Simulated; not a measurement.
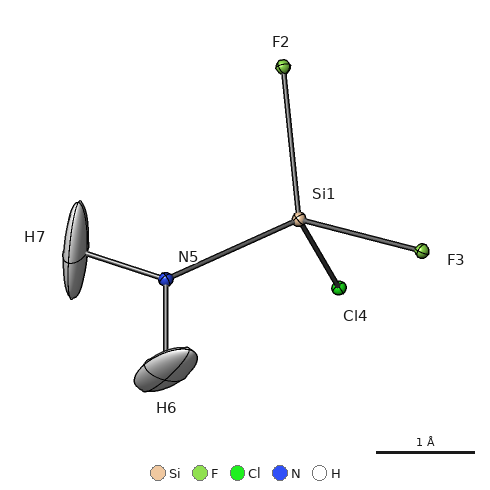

Displacement ellipsoids at the 50 % level, from the internal vibrations of the free molecule (harmonic, no overall translation or rotation; no half-axis is drawn under 0.075 Å). Vibrations computed with RKS PBE0-D4/def2-TZVP. Temperature: 100 K.

List U_eq and the three principal root-mean-square amplitudes for each kind of atom.

```tsv
atom	U_eq (Å²)	rms amplitudes (Å)
Si1	0.00080	0.027, 0.029, 0.029
F2, F3	0.0021	0.034, 0.042, 0.058
Cl4	0.00073	0.023, 0.028, 0.029
N5	0.0022	0.037, 0.045, 0.056
H6, H7	0.0616	0.076, 0.152, 0.395
```

Cost: the PBE0-D4/def2-TZVP vibrational analysis behind this took 75 s of wall time on one NVIDIA H100 GPU, with 4 threads of AMD EPYC 7R13. Shared host and GPU; development build.
